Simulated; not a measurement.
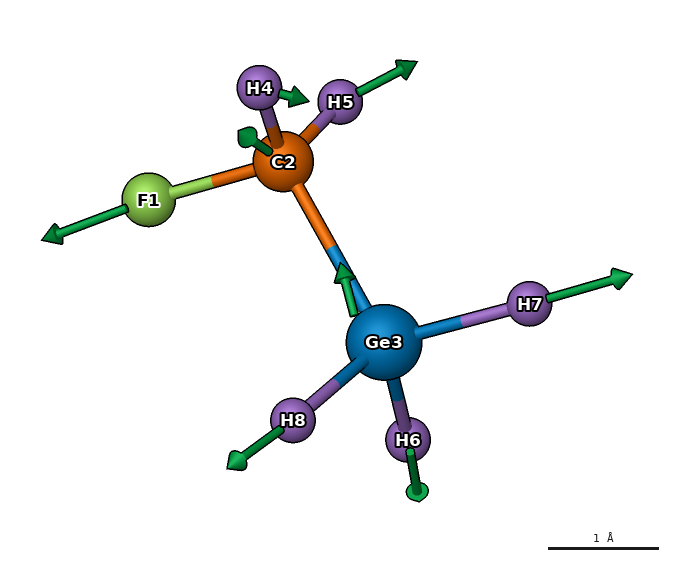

Arrows show the forces on the atoms, 1 Å of arrow for 1 eV/Å; forces under a tenth of the largest aren't drawn. Level of theory: PBE-D4/def2-TZVPP.

List the force components in the frame of the picture (x right, y up, z towards the viewer), in eV/Å.

```tsv
atom	Fx	Fy	Fz
F1	−0.79	−0.30	−0.30
C2	−0.29	0.20	0.45
Ge3	−0.13	0.50	−0.14
H4	0.29	−0.08	−0.05
H5	0.56	0.29	−0.20
H6	0.08	−0.47	−0.70
H7	0.79	0.23	0.37
H8	−0.50	−0.37	0.58
```

The PBE-D4/def2-TZVPP run behind this (8 atoms in its input) took 1.1 s of wall time on 4 threads (processor not recorded). The program was a development build.
